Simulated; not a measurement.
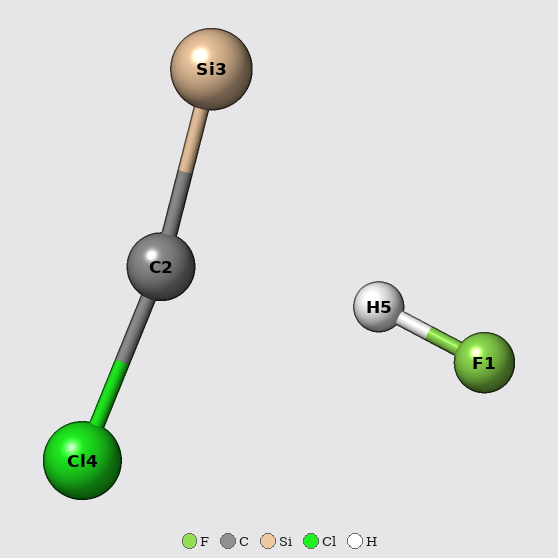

The species has charge −1 and is a spin singlet. The computed structure is the end point of a PBE-D4/def2-SVPD optimisation. No frequency run is at hand to confirm it as a minimum.

What are the angles Si3–C2–Cl4?

```csv
angle,degrees
Si3–C2–Cl4,172.1
```

Cost: the calculation behind this (5 atoms in its input) took 23 s of wall time on 2 threads of Arm Neoverse V2. The host was shared, and the program was a development build.
